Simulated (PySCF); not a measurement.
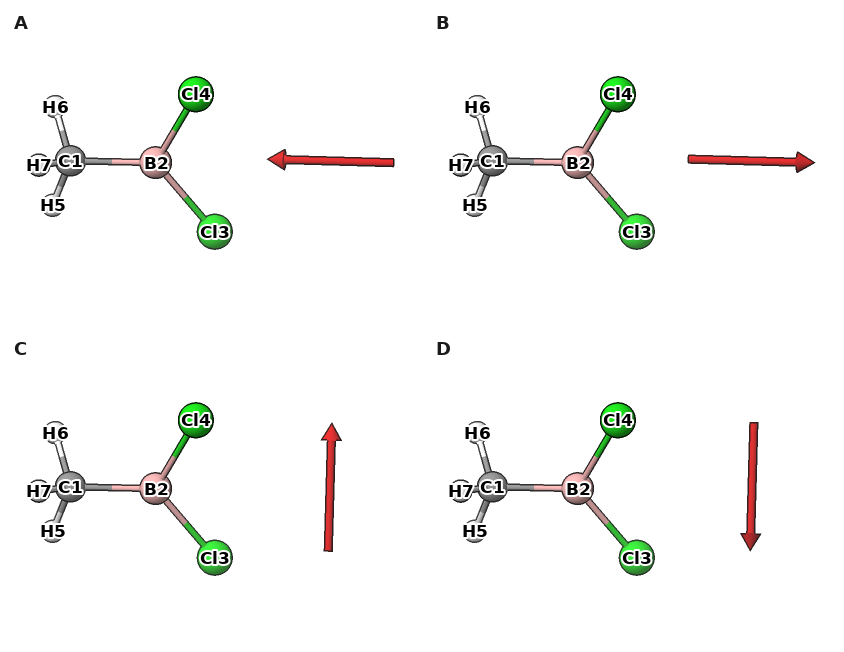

The same molecule four times, each with an arrow. The geometry was computed by an optimisation with PBE0-D3(BJ)/def2-TZVP. No frequency run is at hand to confirm it as a minimum. Level of theory: PBE0/pcSseg-2, gas phase (PySCF 2.14.0).

**Which arrow points along the dipole moment, from the negative to the positive end?**

A. The dipole moment is 1.51 D; it points from the side of Cl3, Cl4 to the side of H5, H6, H7 (the outermost atoms at the two ends).

The PBE0/pcSseg-2 NMR shielding run behind this (7 atoms in its input) took 29 s (wall time) on one thread of Arm Neoverse N1, with a peak memory of 0.77 GiB. The host was shared with other jobs.
